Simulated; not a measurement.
Run report: C₃H₈N₂, geometry relaxation

The run: geometry relaxation of C₃H₈N₂. Method and program: RKS PBE-D4/def2-SVP.

It belongs to a series of runs on one base structure; here: end point B relaxed. Figures and captions count atoms from 1; the log counts them from 0 in places.

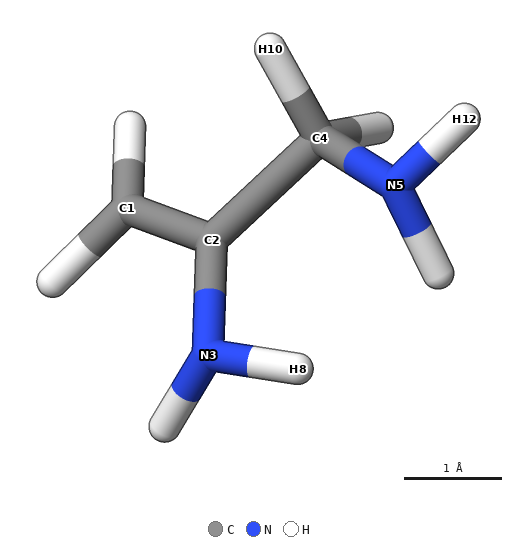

**Figure 1.** The starting structure (stick view, seen at a tilt; atoms are numbered from 1 in the order of the input). Bond lengths as drawn: C–C 1.35 to 1.57 Å, C–H 1.02 to 1.12 Å, C–N 1.42 to 1.52 Å and H–N 1.00 to 1.06 Å.

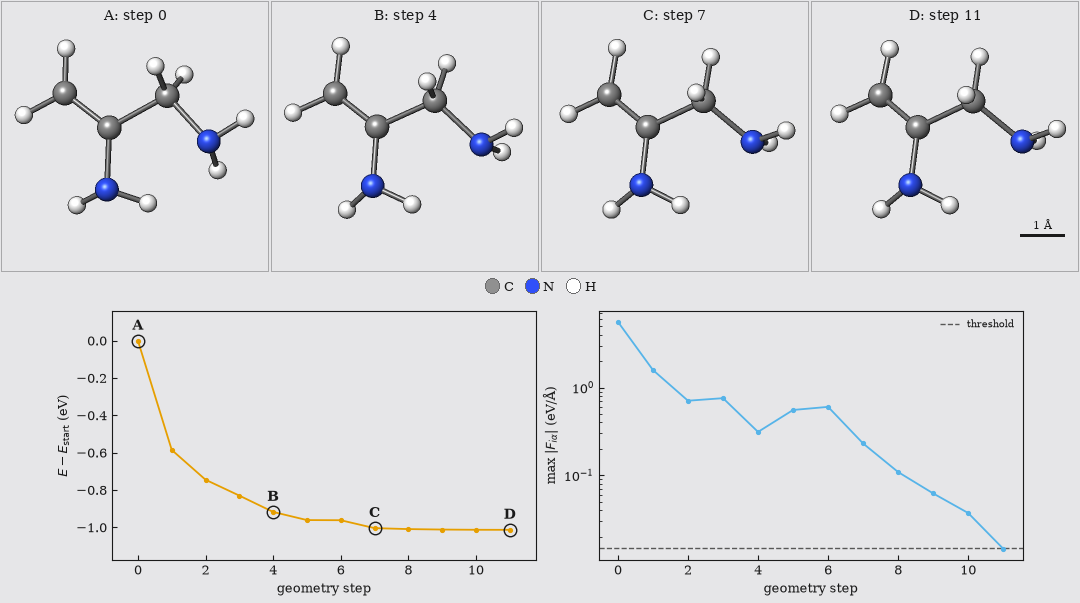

**Figure 2.** Frames of the relaxation (ball-and-stick view, seen at a tilt) above the curves, on which the letters mark them (the first geometry is step 0 here and step 1 in the log).

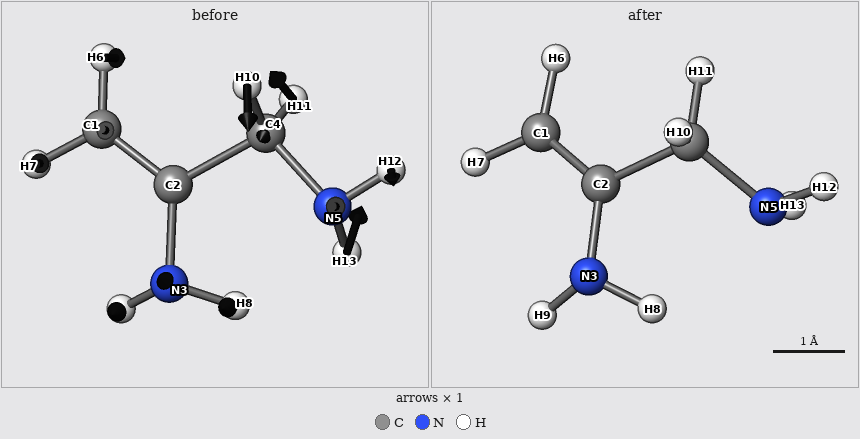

**Figure 3.** Before (left) and after (right) the relaxation, at one scale (ball-and-stick view, seen at a tilt). The black arrows give the displacements, at true length. The largest move after the best rigid fit is that of H13, 0.98 Å. Largest moves by element: H 0.98 Å, N 0.52 Å, C 0.37 Å. Distances before and after: C4–H11 1.016 → 1.115 Å, C1–H6 1.024 → 1.098 Å, C4–N5 1.516 → 1.467 Å, C2–C4 1.568 → 1.520 Å. Among the angles that change: N3–C2–C4 119.0° → 111.8°, C2–N3–H9 109.5° → 116.6°, C4–N5–H12 104.1° → 110.7°. After 11 geometry steps the energy has fallen by 1.013 eV. The largest force component goes from 5.6 to 0.015 eV/Å. (Atoms are counted from 1 in the order of the input.)

These pictures come from the run below.

## Input
```yaml
crystal:
  periodic: [false, false, false]
  atoms:
    - { symbol: C, position_ang: [0.1565, 0.7234, 1.7278] }
    - { symbol: C, position_ang: [-0.1968, 0.3431, 0.4795] }
    - { symbol: "N", position_ang: [-1.4285, 0.6615, -0.1479] }
    - { symbol: C, position_ang: [0.8507, -0.5249, -0.3002] }
    - { symbol: "N", position_ang: [0.2073, -0.9568, -1.6031] }
    - { symbol: H, position_ang: [1.049, 0.5227, 2.1871] }
    - { symbol: H, position_ang: [-0.5457, 1.3986, 2.2844] }
    - { symbol: H, position_ang: [-1.25337, 0.61385, -1.12668] }
    - { symbol: H, position_ang: [-1.79452, 1.54214, 0.23993] }
    - { symbol: H, position_ang: [1.0112, -1.4318, 0.3105] }
    - { symbol: H, position_ang: [1.6984, 0.0119, -0.4576] }
    - { symbol: H, position_ang: [0.9291, -1.4787, -2.0708] }
    - { symbol: H, position_ang: [0.0219, -0.0694, -2.1468] }
basis:
  gaussian: { orbitals: def2-SVP }
hamiltonian:
  xc: pbe
  dispersion: d4
relax:
  f_tol: 0.015
  max_steps: 40
```

Launch command:
```bash
dft run input.yaml --threads 2 --pin off --max-ram 3072MiB --backend cpu --events-out ev --progress --plain --runs-dir out
```

## Output
```
The last accepted step is kept in [file] (removed where the run ends without a failure and the disk answers)
Engine: dft, x86_64-unknown-linux-gnu
Functional definition: PBE
  parameter kappa = 0.804
  parameter beta = 0.06672455060314922
  exchange = pbe_x(kappa = kappa, mu = beta*pi^2/3)
  correlation = pbe_c(beta = beta)
1282 factors; their error is unknown
mean field evaluation 1: about -6193.9404 eV, gradient 7.6e1 eV
mean field evaluation 2: about -6178.2128 eV, gradient 1.1e2 eV
mean field evaluation 4: about -6207.3313 eV, gradient 6.8e0 eV
mean field evaluation 8: about -6207.4321 eV, gradient 2.1e-1 eV
mean field evaluation 16: about -6207.3550 eV, gradient 2.4e-4 eV
mean field -6207.35500662 eV, -228.1160889971 hartree, gradient 2.2e-5 eV, S^2 0.000000; 0 other end points of the search recorded, 0 dependent functions left out
the calculation of the forces begins
reference -6207.35504042 eV, -228.1160902389 hartree; 20, 20 occupied and 90, 90 virtual orbitals, 1282 factors
relax step   1: F+E_penalty+E_count = -6207.58999252 eV  Δ(F+E_penalty+E_count) = +0.000e0 eV  max|allowed force component| = 5.620e0 eV/Å  Δτ_max = 0.0000 Å  (28 SCF iters, accepted)
these checks for a lower state are left out or cut short: starts, cluster_reference, orbital_swaps, neighbouring_geometries, increment
1282 factors; their error is unknown
mean field -6207.94208404 eV, -228.1376636944 hartree, gradient 1.8e-5 eV, S^2 0.000000; 0 other end points of the search recorded, 0 dependent functions left out
[... from here on the field's lines of each further geometry are left out, up to the last ...]
relax step   2: F+E_penalty+E_count = -6208.17470313 eV  Δ(F+E_penalty+E_count) = -5.847e-1 eV  max|allowed force component| = 1.586e0 eV/Å  Δτ_max = 0.1973 Å  (29 SCF iters, accepted)
relax step   3: F+E_penalty+E_count = -6208.33432448 eV  Δ(F+E_penalty+E_count) = -1.596e-1 eV  max|allowed force component| = 7.082e-1 eV/Å  Δτ_max = 0.1944 Å  (29 SCF iters, accepted)
relax step   4: F+E_penalty+E_count = -6208.41936931 eV  Δ(F+E_penalty+E_count) = -8.504e-2 eV  max|allowed force component| = 7.573e-1 eV/Å  Δτ_max = 0.1948 Å  (29 SCF iters, accepted)
relax step   5: F+E_penalty+E_count = -6208.50682978 eV  Δ(F+E_penalty+E_count) = -8.746e-2 eV  max|allowed force component| = 3.123e-1 eV/Å  Δτ_max = 0.2000 Å  (28 SCF iters, accepted)
relax step   6: F+E_penalty+E_count = -6208.55038978 eV  Δ(F+E_penalty+E_count) = -4.356e-2 eV  max|allowed force component| = 5.555e-1 eV/Å  Δτ_max = 0.1953 Å  (29 SCF iters, accepted)
relax step   7: F+E_penalty+E_count = -6208.55115745 eV  Δ(F+E_penalty+E_count) = -7.677e-4 eV  max|allowed force component| = 6.026e-1 eV/Å  Δτ_max = 0.2000 Å  (29 SCF iters, accepted)
relax step   8: F+E_penalty+E_count = -6208.59351570 eV  Δ(F+E_penalty+E_count) = -4.236e-2 eV  max|allowed force component| = 2.304e-1 eV/Å  Δτ_max = 0.0996 Å  (30 SCF iters, accepted)
relax step   9: F+E_penalty+E_count = -6208.59865586 eV  Δ(F+E_penalty+E_count) = -5.140e-3 eV  max|allowed force component| = 1.088e-1 eV/Å  Δτ_max = 0.0536 Å  (31 SCF iters, accepted)
relax step  10: F+E_penalty+E_count = -6208.60115003 eV  Δ(F+E_penalty+E_count) = -2.494e-3 eV  max|allowed force component| = 6.210e-2 eV/Å  Δτ_max = 0.0405 Å  (31 SCF iters, accepted)
relax step  11: F+E_penalty+E_count = -6208.60235352 eV  Δ(F+E_penalty+E_count) = -1.203e-3 eV  max|allowed force component| = 3.709e-2 eV/Å  Δτ_max = 0.0302 Å  (31 SCF iters, accepted)
the calculation of the forces begins
reference -6208.36692855 eV, -228.1532764420 hartree; 20, 20 occupied and 90, 90 virtual orbitals, 1282 factors
relax step  12: F+E_penalty+E_count = -6208.60263805 eV  Δ(F+E_penalty+E_count) = -2.845e-4 eV  max|allowed force component| = 1.452e-2 eV/Å  Δτ_max = 0.0115 Å  (31 SCF iters, accepted)
1282 factors; their error is unknown
mean field -6208.36689362 eV, -228.1532751582 hartree, gradient 1.3e-5 eV, S^2 0.000000; 1 other end points of the search recorded, 0 dependent functions left out
the calculation of the forces begins
reference -6208.36692855 eV, -228.1532764420 hartree; 20, 20 occupied and 90, 90 virtual orbitals, 1282 factors
Total energy: -6208.60267299 eV, -228.1619398903 hartree
Atom 0 at     0.294807     1.033463     1.568213 Å, force     0.003742    -0.003322    -0.010256 eV/Å
Atom 1 at    -0.206763     0.338522     0.514956 Å, force     0.013031     0.006703    -0.005786 eV/Å
Atom 2 at    -1.514112     0.370575     0.057884 Å, force    -0.013312    -0.003920     0.014521 eV/Å
Atom 3 at     0.642362    -0.649176    -0.268657 Å, force    -0.007385     0.004112    -0.006829 eV/Å
Atom 4 at     0.407959    -0.493277    -1.708490 Å, force     0.007894    -0.004605    -0.002827 eV/Å
Atom 5 at     1.339808     0.891023     1.874730 Å, force     0.002380     0.001530     0.006804 eV/Å
Atom 6 at    -0.326286     1.722991     2.159972 Å, force    -0.007044    -0.001493     0.004591 eV/Å
Atom 7 at    -1.566071     0.142697    -0.943158 Å, force    -0.000671     0.002495    -0.001160 eV/Å
Atom 8 at    -2.078596     1.172135     0.342073 Å, force     0.004037     0.001810    -0.007182 eV/Å
Atom 9 at     0.319492    -1.677946     0.006231 Å, force     0.000074    -0.006926     0.002928 eV/Å
Atom 10 at     1.704166    -0.545131     0.055436 Å, force     0.002466    -0.000014     0.003087 eV/Å
Atom 11 at     0.790599    -1.291909    -2.227225 Å, force    -0.002528     0.004431     0.002291 eV/Å
Atom 12 at     0.897845     0.341623    -2.055815 Å, force    -0.002684    -0.000801    -0.000182 eV/Å
Dipole moment:     0.117804    -0.017575    -0.399791 e Å
```

## Trajectory as extended XYZ (Å, eV, eV/Å), 12 frames, from step=1 to step=12
```
13
Properties=species:S:1:pos:R:3:forces:R:3 step=1 energy=-6207.58999
C     0.1565    0.7234    1.7278   -3.6553   1.6845  -0.8240
C    -0.1968    0.3431    0.4795    0.7910  -0.3853   0.1695
N    -1.4285    0.6615   -0.1479    1.4296  -0.3228   1.8810
C     0.8507   -0.5249   -0.3002   -5.6205  -1.6572  -0.3970
N     0.2073   -0.9568   -1.6031   -0.1288   1.2661   1.1385
H     1.0490    0.5227    2.1871    2.7676  -0.8701   1.2152
H    -0.5457    1.3986    2.2844    0.3798  -0.3728  -0.1228
H    -1.2534    0.6139   -1.1267   -0.7059   0.2812  -1.3255
H    -1.7945    1.5421    0.2399   -0.0938  -0.1903  -0.5366
H     1.0112   -1.4318    0.3105    0.3092  -0.0317  -0.0533
H     1.6984    0.0119   -0.4576    3.4036   1.9888  -0.2667
H     0.9291   -1.4787   -2.0708    0.4641  -0.3713  -0.9785
H     0.0219   -0.0694   -2.1468    0.6593  -1.0191   0.1000
13
Properties=species:S:1:pos:R:3:forces:R:3 step=2 energy=-6208.17470
C     0.1713    0.7897    1.7418   -1.0050   0.5472   0.1059
C    -0.1874    0.3791    0.5028    0.0480  -0.4581  -0.4332
N    -1.4306    0.6610   -0.0931    1.0021  -0.0585   0.2991
C     0.7801   -0.5113   -0.3212   -1.5856  -0.4092  -0.5077
N     0.2305   -0.9439   -1.6500   -0.0631   1.1082   0.5476
H     1.0893    0.5029    2.2340    0.6111  -0.2251   0.1015
H    -0.5400    1.4027    2.3361    0.2389  -0.1206  -0.1203
H    -1.3713    0.5601   -1.1091   -0.4484   0.0712   0.0065
H    -1.8153    1.5490    0.2441   -0.1796  -0.1134  -0.2666
H     0.9491   -1.4294    0.2737    0.2055  -0.0269  -0.0094
H     1.7115    0.0324   -0.4372    0.9300   0.3872   0.1767
H     0.9335   -1.5469   -2.0889    0.0015  -0.0706  -0.1323
H     0.1844   -0.0897   -2.2569    0.2446  -0.6314   0.2321
13
Properties=species:S:1:pos:R:3:forces:R:3 step=3 energy=-6208.33432
C     0.1774    0.8128    1.7378    0.1455   0.1196   0.2300
C    -0.1830    0.3730    0.5068   -0.2275  -0.1054  -0.2075
N    -1.4272    0.6265   -0.0743    0.3123   0.1344  -0.4737
C     0.7577   -0.5137   -0.3174   -0.0282   0.0583  -0.2581
N     0.2188   -0.8411   -1.6583    0.7082   0.4787  -0.3791
H     1.1357    0.5258    2.2106   -0.1693   0.0814  -0.2357
H    -0.5034    1.4485    2.3273    0.0319  -0.0540   0.0183
H    -1.4736    0.4537   -1.0964    0.0165  -0.0597   0.6398
H    -1.8529    1.5114    0.2154   -0.0860  -0.1539  -0.0191
H     0.8993   -1.4663    0.2356    0.0285  -0.0098  -0.0608
H     1.7601   -0.0014   -0.3502   -0.2354  -0.2063   0.0993
H     0.8387   -1.5682   -2.0779   -0.4794   0.3659   0.1941
H     0.3576   -0.0055   -2.2828   -0.0172  -0.6493   0.4525
13
Properties=species:S:1:pos:R:3:forces:R:3 step=4 energy=-6208.41937
C     0.1938    0.8508    1.7239    0.3044   0.0212   0.1383
C    -0.1855    0.3836    0.5060   -0.1416  -0.0464  -0.0244
N    -1.4329    0.6042   -0.0545   -0.1278   0.1504  -0.3842
C     0.7340   -0.5224   -0.3159    0.3900   0.0991   0.0039
N     0.2421   -0.7514   -1.6836    0.7573   0.2149  -0.6271
H     1.1938    0.6186    2.1415   -0.2667   0.0650  -0.1689
H    -0.4987    1.4356    2.3502    0.0572   0.0088  -0.0292
H    -1.5258    0.3602   -1.0540    0.1836  -0.0842   0.3985
H    -1.8951    1.4774    0.2110   -0.0203  -0.1727   0.0493
H     0.8109   -1.5080    0.1971   -0.0746   0.0658  -0.0815
H     1.7712   -0.0734   -0.2765   -0.3736  -0.2275   0.0637
H     0.7540   -1.5730   -2.0791   -0.4619   0.5329   0.2092
H     0.5432    0.0533   -2.2901   -0.2262  -0.6273   0.4523
13
Properties=species:S:1:pos:R:3:forces:R:3 step=5 energy=-6208.50683
C     0.2267    0.9256    1.7023    0.1061  -0.1940  -0.1051
C    -0.1963    0.3634    0.5347    0.2209   0.2567  -0.1008
N    -1.4487    0.5346   -0.0184   -0.1175  -0.0519  -0.1619
C     0.7055   -0.5562   -0.3038    0.2461  -0.0990   0.1582
N     0.2843   -0.6444   -1.7120    0.2901   0.0724  -0.1790
H     1.2302    0.7129    2.1071   -0.0855   0.0581  -0.1362
H    -0.4478    1.5436    2.3150    0.0060  -0.0143  -0.0165
H    -1.4994    0.2016   -0.9928   -0.0002   0.1072   0.1181
H    -1.9365    1.4058    0.1988   -0.0397  -0.1642  -0.0015
H     0.6428   -1.5870    0.1231    0.0282   0.1521  -0.0835
H     1.7706   -0.2165   -0.1747   -0.3123  -0.1470   0.1032
H     0.7157   -1.4804   -2.1417   -0.2308   0.2043   0.1216
H     0.6579    0.1526   -2.2613   -0.1114  -0.1805   0.2834
13
Properties=species:S:1:pos:R:3:forces:R:3 step=6 energy=-6208.55039
C     0.2605    0.9750    1.6600    0.0460   0.0076  -0.2151
C    -0.1800    0.3961    0.5073   -0.1498  -0.3136   0.2464
N    -1.4676    0.4702   -0.0088    0.2503   0.0636   0.1624
C     0.6920   -0.5913   -0.2842    0.0220   0.0726   0.1296
N     0.3298   -0.5499   -1.7107    0.3279  -0.2599  -0.0964
H     1.3000    0.8391    2.0016   -0.1317  -0.0375  -0.0658
H    -0.4143    1.5717    2.2938    0.0471   0.0533  -0.0399
H    -1.4801    0.1603   -0.9922   -0.1034   0.1507   0.0416
H    -2.0428    1.2795    0.2504    0.1694  -0.2465  -0.1201
H     0.4834   -1.6401    0.0845    0.0701   0.5555  -0.1610
H     1.7757   -0.3719   -0.0567   -0.3952  -0.1330  -0.0675
H     0.6482   -1.4155   -2.1734   -0.0819   0.2396   0.0161
H     0.8006    0.2323   -2.1954   -0.0709  -0.1525   0.1695
13
Properties=species:S:1:pos:R:3:forces:R:3 step=7 energy=-6208.55116
C     0.2874    1.0290    1.5934    0.0806   0.0604   0.1917
C    -0.1791    0.3387    0.5221    0.0557   0.0574  -0.1615
N    -1.4533    0.4146    0.0139   -0.6026  -0.0027   0.2023
C     0.6565   -0.6534   -0.2597    0.5011  -0.3058  -0.0094
N     0.4085   -0.5231   -1.6807   -0.4569   0.1813  -0.4919
H     1.3224    0.9235    1.9459   -0.0032  -0.1499  -0.0547
H    -0.3641    1.7024    2.1736   -0.0076   0.0132  -0.0792
H    -1.5512    0.1679   -0.9718    0.2339  -0.1759  -0.1498
H    -2.0547    1.1725    0.3208   -0.0440   0.1745   0.1428
H     0.3596   -1.6991   -0.0064   -0.0271   0.1513   0.2301
H     1.7315   -0.5497    0.0235   -0.0304   0.0401   0.1869
H     0.7547   -1.3132   -2.2274    0.1301  -0.0406  -0.0067
H     0.7870    0.3454   -2.0711    0.1705  -0.0032  -0.0008
13
Properties=species:S:1:pos:R:3:forces:R:3 step=8 energy=-6208.59352
C     0.2847    1.0127    1.6017    0.0292   0.0909   0.0022
C    -0.1970    0.3524    0.5164    0.0615   0.0268  -0.0452
N    -1.4888    0.4091    0.0337   -0.1198  -0.0495   0.0125
C     0.6597   -0.6251   -0.2757    0.1137  -0.2304   0.0388
N     0.3987   -0.5122   -1.7154   -0.0353   0.1796   0.0324
H     1.3180    0.8559    1.9448   -0.0413   0.0040  -0.0686
H    -0.3441    1.7115    2.1764    0.0014  -0.0686   0.0254
H    -1.5526    0.1442   -0.9563    0.0364   0.0467  -0.0150
H    -2.0812    1.1838    0.3319    0.0359   0.0040  -0.0071
H     0.3715   -1.6614    0.0284    0.0205   0.1273  -0.0575
H     1.7283   -0.4947    0.0300   -0.1098   0.0099  -0.0412
H     0.7367   -1.3346   -2.2259    0.0523   0.0233   0.0316
H     0.8713    0.3140   -2.1139   -0.0447  -0.1641   0.0916
13
Properties=species:S:1:pos:R:3:forces:R:3 step=9 energy=-6208.59866
C     0.2881    1.0206    1.5898   -0.0837   0.0102   0.0349
C    -0.2004    0.3571    0.5088    0.0683   0.0118   0.0517
N    -1.4977    0.4088    0.0348   -0.0108  -0.1088   0.0139
C     0.6567   -0.6280   -0.2757   -0.0181   0.0308   0.0382
N     0.3930   -0.5138   -1.7137    0.0024  -0.0047   0.0186
H     1.3296    0.8747    1.9078   -0.0125  -0.0104  -0.0043
H    -0.3550    1.6698    2.2082    0.0718  -0.0086  -0.0660
H    -1.5513    0.1568   -0.9598   -0.0113   0.0341  -0.0066
H    -2.0787    1.1926    0.3307    0.0164   0.0198  -0.0197
H     0.3672   -1.6585    0.0348   -0.0001   0.0486  -0.0330
H     1.7220   -0.4895    0.0278   -0.0323  -0.0136  -0.0191
H     0.7461   -1.3357   -2.2148    0.0157  -0.0129  -0.0159
H     0.8855    0.3007   -2.1026   -0.0057   0.0036   0.0073
13
Properties=species:S:1:pos:R:3:forces:R:3 step=10 energy=-6208.60115
C     0.2907    1.0234    1.5829   -0.0607   0.0212  -0.0084
C    -0.2026    0.3490    0.5112    0.0550   0.0232   0.0392
N    -1.5022    0.3942    0.0415   -0.0393  -0.0621   0.0259
C     0.6513   -0.6363   -0.2728   -0.0009   0.0119   0.0316
N     0.3994   -0.5057   -1.7108   -0.0231  -0.0279  -0.0004
H     1.3321    0.8765    1.8985    0.0071  -0.0070   0.0016
H    -0.3403    1.6984    2.1836    0.0308  -0.0191  -0.0232
H    -1.5569    0.1543   -0.9557    0.0020   0.0144  -0.0135
H    -2.0818    1.1788    0.3387    0.0122   0.0231  -0.0121
H     0.3495   -1.6660    0.0236   -0.0019   0.0095  -0.0146
H     1.7149   -0.5098    0.0388   -0.0085  -0.0117  -0.0070
H     0.7626   -1.3186   -2.2201    0.0121  -0.0007  -0.0072
H     0.8885    0.3174   -2.0833    0.0151   0.0254  -0.0118
13
Properties=species:S:1:pos:R:3:forces:R:3 step=11 energy=-6208.60235
C     0.2943    1.0319    1.5718   -0.0259  -0.0039  -0.0158
C    -0.2055    0.3423    0.5136    0.0297   0.0129   0.0047
N    -1.5100    0.3774    0.0525   -0.0371  -0.0147   0.0222
C     0.6443   -0.6451   -0.2700    0.0142  -0.0006   0.0047
N     0.4068   -0.4969   -1.7096   -0.0084  -0.0038  -0.0056
H     1.3368    0.8839    1.8832    0.0143   0.0036   0.0043
H    -0.3282    1.7192    2.1654    0.0002  -0.0085  -0.0018
H    -1.5639    0.1468   -0.9475    0.0023   0.0058  -0.0059
H    -2.0825    1.1701    0.3442    0.0083   0.0110  -0.0112
H     0.3271   -1.6739    0.0110   -0.0021  -0.0060  -0.0006
H     1.7065   -0.5347    0.0512    0.0016  -0.0057   0.0012
H     0.7828   -1.3003   -2.2259    0.0019   0.0117   0.0072
H     0.8965    0.3349   -2.0638    0.0010  -0.0017  -0.0034
13
Properties=species:S:1:pos:R:3:forces:R:3 step=12 energy=-6208.60264
C     0.2948    1.0335    1.5682    0.0037  -0.0033  -0.0103
C    -0.2068    0.3385    0.5150    0.0130   0.0067  -0.0058
N    -1.5141    0.3706    0.0579   -0.0133  -0.0039   0.0145
C     0.6424   -0.6492   -0.2687   -0.0074   0.0041  -0.0068
N     0.4080   -0.4933   -1.7085    0.0079  -0.0046  -0.0028
H     1.3398    0.8910    1.8747    0.0024   0.0015   0.0068
H    -0.3263    1.7230    2.1600   -0.0070  -0.0015   0.0046
H    -1.5661    0.1427   -0.9432   -0.0007   0.0025  -0.0012
H    -2.0786    1.1721    0.3421    0.0040   0.0018  -0.0072
H     0.3195   -1.6779    0.0062    0.0001  -0.0069   0.0029
H     1.7042   -0.5451    0.0554    0.0025   0.0000   0.0031
H     0.7906   -1.2919   -2.2272   -0.0025   0.0044   0.0023
H     0.8978    0.3416   -2.0558   -0.0027  -0.0008  -0.0002
```

## Key numbers

```json
{"quantity": "outcome", "value": "converged"}
{"quantity": "total energy", "value": "−6208.6027 eV"}
{"quantity": "mean-field energy", "value": "−6208.3669 eV"}
{"quantity": "largest force (length of the vector) at the end", "value": "0.020 eV/Å"}
{"quantity": "hardware", "value": "2 threads of Intel Xeon (Sapphire Rapids), 16 GiB of memory available, shared host"}
{"quantity": "wall time", "value": "18 s (CPU time 34 s)"}
{"quantity": "peak memory", "value": "0.17 GiB"}
```
